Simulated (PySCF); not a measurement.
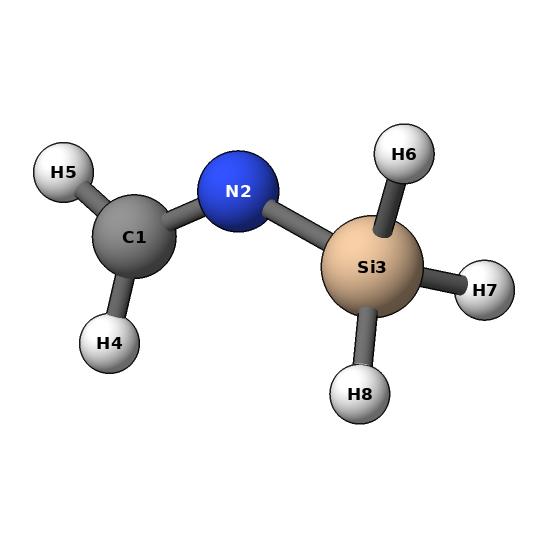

Geometry: a frame of a GFN2-xTB molecular-dynamics simulation, not a minimum. Properties computed with GIAO PBE0/pcSseg-1 NMR shielding, non-relativistic, gas phase (PySCF 2.14.0). Principal shieldings σ11 ≤ σ22 ≤ σ33, span Ω = σ33 − σ11, skew κ = 3(σiso − σ22)/Ω.

Give the shielding tensors of the Si atoms.

| atom | σ11 | σ22 | σ33 | σiso | Ω | κ |
| --- | --- | --- | --- | --- | --- | --- |
| Si3 | 355.4 | 385.7 | 489.8 | 410.3 | 134.3 | 0.55 |

Shieldings and span in ppm.

Run time: the PBE0/pcSseg-1 NMR shielding run behind this (8 atoms in its input) took 4.5 s (wall time) on one thread of Arm Neoverse V1, with a peak memory of 0.37 GiB. The host was shared with other jobs, which can slow a run.
